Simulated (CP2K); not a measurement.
# [CH3]− (SMILES [CH3-]) at HF/STO-3G

What is the vertical singlet–triplet gap of [CH3]− at HF/STO-3G? 

The calculation is run with CP2K 2026.2.

### Step 1. The system as given

The species is [CH3]− (4 atoms), meant as a singlet with charge -1. SMILES: `[CH3-]`. The coordinates come from a PBE0-D4/def2-TZVPD relaxation.

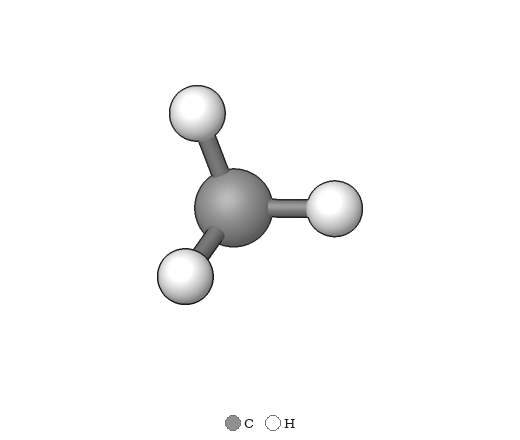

The structure, seen from a chosen angle (carbon grey, hydrogen white).

### Step 2. The energy at HF/STO-3G

gas.inp reads:

```
&GLOBAL
   PROJECT_NAME gas
   RUN_TYPE ENERGY
   PRINT_LEVEL MEDIUM
&END GLOBAL

&FORCE_EVAL
   METHOD QUICKSTEP
   &DFT
      BASIS_SET_FILE_NAME ./sto_3g.basis
      POTENTIAL_FILE_NAME POTENTIAL
      CHARGE -1
      # Quickstep
      &QS
         METHOD GAPW
         EPS_DEFAULT 1.0E-10
      &END QS
      &MGRID
         CUTOFF 280
         REL_CUTOFF 50
         NGRIDS 4
      &END MGRID
      &POISSON
         PERIODIC NONE
         POISSON_SOLVER WAVELET
      &END POISSON
      # SCF settings
      &SCF
         SCF_GUESS ATOMIC
         EPS_SCF 1.0E-07
         MAX_SCF 80
         ADDED_MOS 10
         &DIAGONALIZATION
            ALGORITHM STANDARD
         &END DIAGONALIZATION
         &MIXING
            METHOD DIRECT_P_MIXING
            ALPHA 0.4
         &END MIXING
      &END SCF
      # exchange and correlation
      &XC
         &XC_FUNCTIONAL NONE
         &END XC_FUNCTIONAL
         # exact exchange
         &HF
            FRACTION 1
            &SCREENING
               EPS_SCHWARZ 1.0E-10
            &END SCREENING
            &MEMORY
               MAX_MEMORY 1050
            &END MEMORY
         &END HF
      &END XC
      &PRINT
         &MOMENTS
            PERIODIC F
            REFERENCE COM
            MAX_MOMENT 1
         &END MOMENTS
         &MO ON
            ENERGIES T
            OCCUPATION_NUMBERS T
            NDIGITS 6
            &EACH
               QS_SCF 0
            &END EACH
            ADD_LAST NUMERIC
         &END MO
         &LOWDIN ON
         &END LOWDIN
         &HIRSHFELD OFF
         &END HIRSHFELD
      &END PRINT
   &END DFT
   # structure
   &SUBSYS
      # vacuum box
      &CELL
         ABC 11.6 11.6 11.6
         PERIODIC NONE
      &END CELL
      &COORD
         C     -0.146350    -0.155270     0.261210
         H      0.134550     0.900100     0.465250
         H     -0.783290    -0.107350    -0.647820
         H      0.795090    -0.637480    -0.078660
      &END COORD
      &TOPOLOGY
         &CENTER_COORDINATES
         &END CENTER_COORDINATES
      &END TOPOLOGY
      &KIND C
         BASIS_SET STO-3G
         POTENTIAL ALL
         LEBEDEV_GRID 194
         RADIAL_GRID 100
      &END KIND
      &KIND H
         BASIS_SET STO-3G
         POTENTIAL ALL
         LEBEDEV_GRID 194
         RADIAL_GRID 100
      &END KIND
   &END SUBSYS
&END FORCE_EVAL
```

The run is started by

```
$ OMP_NUM_THREADS=1 cp2k.psmp -i gas.inp -o gas.out
```

Log:

```text
CP2K| version string:                                       CP2K version 2026.2
[...]
 GLOBAL| Method name                                                        CP2K
[...]
 GLOBAL| Run type                                                         ENERGY
[...]
 *** WARNING in qs_environment.F:2210 :: More added MOs requested than     ***
 *** available. The full set of unoccupied MOs will be used. Use           ***
 *** 'ADDED_MOS -1' to always use all available MOs and to get rid of this ***
[...]
 DFT| Spin restricted Kohn-Sham (RKS) calculation                            RKS
 DFT| Multiplicity                                                             1
[...]
 DFT| Charge                                                                  -1
[...]
 QS| Method:                                                                GAPW
[...]
 QS| Density cutoff [a.u.]:                                                140.0
[...]
 QS| Relative density cutoff [a.u.]:                                        25.0
[...]
                             - Atoms:                                          4
[...]
                             - Spherical basis functions:                      8
[...]
 Number of electrons:                                                         10
[...]
     1 P_Mix/Diag. 0.40E+00    1.2     0.77677210       -41.0191131190 -4.10E+01
[...]
    15 DIIS/Diag.  0.45E-09    0.7     0.00000002       -38.8324920857 -1.35E-13
  *** SCF run converged in    15 steps ***
[...]
  Overlap energy of the core charge distribution:               0.00000152271032
  Self energy of the core charge distribution:                -33.34416849565939
  Core Hamiltonian energy:                                     -4.32028641030764
  Hartree energy:                                              13.81885597800509
  Exchange-correlation energy:                                  0.00000000000000
  Hartree-Fock Exchange energy:                                -6.71381927456959
[...]
                     Mulliken Population Analysis
 #  Atom  Element  Kind  Atomic population                           Net charge
       1     C        1          6.498511                             -0.498511
       2     H        2          1.167163                             -0.167163
       3     H        2          1.167160                             -0.167160
       4     H        2          1.167165                             -0.167165
 # Total charge                             10.000000                 -1.000000
[...]
  Dipole moment [Debye]
    X=  0.4614682E+00 Y=  0.4896468E+00 Z= -0.8237298E+00  Total=      1.0635966
 ENERGY| Total FORCE_EVAL ( QS ) energy [hartree]            -38.832492085748058
[...]
```

Run time: 12 s. Hardware: 1 thread of Arm Neoverse V1, shared host; peak memory 0.71 GiB.

### Step 3. The triplet

molecule.inp reads:

```
&GLOBAL
  PROJECT molecule
  RUN_TYPE ENERGY
  PRINT_LEVEL MEDIUM
&END GLOBAL

&FORCE_EVAL
  METHOD QUICKSTEP
  &DFT
    BASIS_SET_FILE_NAME ./sto_3g.basis
    POTENTIAL_FILE_NAME POTENTIAL
    CHARGE -1
    MULTIPLICITY 3
    UKS T
    &QS
      METHOD GAPW
      EPS_DEFAULT 1.0E-10
    &END QS
    &MGRID
      CUTOFF 280
      REL_CUTOFF 50
      NGRIDS 4
    &END MGRID
    ! no periodic images
    &POISSON
      PERIODIC NONE
      POISSON_SOLVER WAVELET
    &END POISSON
    &SCF
      SCF_GUESS ATOMIC
      EPS_SCF 1.0E-06
      MAX_SCF 50
      &OT
        MINIMIZER DIIS
        PRECONDITIONER FULL_SINGLE_INVERSE
      &END OT
      &OUTER_SCF
        EPS_SCF 1.0E-06
        MAX_SCF 5
      &END OUTER_SCF
    &END SCF
    &XC
      &XC_FUNCTIONAL NONE
      &END XC_FUNCTIONAL
      ! exact exchange
      &HF
        FRACTION 1
        &SCREENING
          EPS_SCHWARZ 1.0E-10
        &END SCREENING
        &MEMORY
          MAX_MEMORY 1050
        &END MEMORY
      &END HF
    &END XC
    &PRINT
      &MOMENTS
        PERIODIC F
        REFERENCE COM
        MAX_MOMENT 1
      &END MOMENTS
      &MO_CUBES
        NLUMO 1
        NHOMO -1
        WRITE_CUBE F
      &END MO_CUBES
      &LOWDIN ON
      &END LOWDIN
      &HIRSHFELD OFF
      &END HIRSHFELD
    &END PRINT
  &END DFT
  ! atoms, cell and kinds
  &SUBSYS
    ! box in angstrom
    &CELL
      ABC 11.6 11.6 11.6
      PERIODIC NONE
    &END CELL
    &COORD
      C      5.647750     5.513420     6.152495
      H      5.928650     6.568790     6.356535
      H      5.010810     5.561340     5.243465
      H      6.589190     5.031210     5.812625
    &END COORD
    &KIND C
      BASIS_SET STO-3G
      POTENTIAL ALL
      LEBEDEV_GRID 194
      RADIAL_GRID 100
    &END KIND
    &KIND H
      BASIS_SET STO-3G
      POTENTIAL ALL
      LEBEDEV_GRID 194
      RADIAL_GRID 100
    &END KIND
  &END SUBSYS
&END FORCE_EVAL
```

The run is started by

```
$ OMP_NUM_THREADS=1 cp2k.psmp -i molecule.inp > molecule.out 2>&1
```

Log:

```text
CP2K| version string:                                       CP2K version 2026.2
[...]
 GLOBAL| Method name                                                        CP2K
[...]
 GLOBAL| Run type                                                         ENERGY
[...]
 DFT| Spin unrestricted (spin-polarized) Kohn-Sham calculation               UKS
 DFT| Multiplicity                                                             3
[...]
 DFT| Charge                                                                  -1
[...]
 QS| Method:                                                                GAPW
[...]
 QS| Density cutoff [a.u.]:                                                140.0
[...]
 QS| Relative density cutoff [a.u.]:                                        25.0
[...]
                             - Atoms:                                          4
[...]
                             - Spherical basis functions:                      8
[...]
 Number of electrons:                                                          6
[...]
     1 OT DIIS     0.80E-01    1.2     0.41458037       -37.8614071016 -3.79E+01
[...]
    41 OT DIIS     0.80E-01    0.9     0.00000097       -38.1936949032 -7.48E-12
  *** SCF run converged in    41 steps ***
[...]
  Overlap energy of the core charge distribution:               0.00000152271032
  Self energy of the core charge distribution:                -33.34416849565939
  Core Hamiltonian energy:                                     -3.27682967862231
  Hartree energy:                                              13.45879947976461
  Exchange-correlation energy:                                  0.00000000000000
  Hartree-Fock Exchange energy:                                -6.87274529812925
[...]
                     Mulliken Population Analysis
 #  Atom  Element  Kind  Atomic population (alpha,beta) Net charge  Spin moment
       1     C        1         3.819309     2.786864    -0.606173     1.032444
       2     H        2         0.590352     0.574580    -0.164932     0.015773
       3     H        2         0.590350     0.574577    -0.164926     0.015773
       4     H        2         0.999989     0.063979    -0.063968     0.936010
 # Total charge and spin        6.000000     4.000000    -1.000000     2.000000
[...]
  Dipole moment [Debye]
    X=  0.5168092E+00 Y=  0.3489933E+00 Z= -0.7420897E+00  Total=      0.9693221
[...]
 HOMO - LUMO gap [eV] :    6.420026
 ENERGY| Total FORCE_EVAL ( QS ) energy [hartree]            -38.193694903150110
[...]
```

It took 85 s on 1 thread of Arm Neoverse V1, shared host; peak memory 0.74 GiB.

### Step 4. Summary of results

Level: HF/STO-3G.

```
                                                      quantity         value
                                         singlet: total energy  -38.83249 Eh
                                          singlet: HOMO energy       4.72 eV
                                          singlet: LUMO energy      30.82 eV
singlet: HOMO–LUMO gap (to an unbound level, set by the basis)      26.10 eV
                                         triplet: total energy  -38.19369 Eh
                   triplet: HOMO energy (highest over α and β)      14.30 eV
                                                 triplet: ⟨S²⟩         2.002
              vertical energy of the triplet above the singlet     17.383 eV
```

In words: At this shape the triplet lies 17.38 eV (401 kcal/mol) above the singlet. For an anion a state so high probably lies above electron detachment. In a minimal basis such a difference can be off by several eV, whatever the method. The HOMO (singlet) lies at positive energy, 4.72 eV: the electron is unbound at this level or held by a compact basis; values depend on the basis. The HOMO (triplet) lies at positive energy, 14.30 eV: the electron is unbound at this level or held by a compact basis; values depend on the basis.
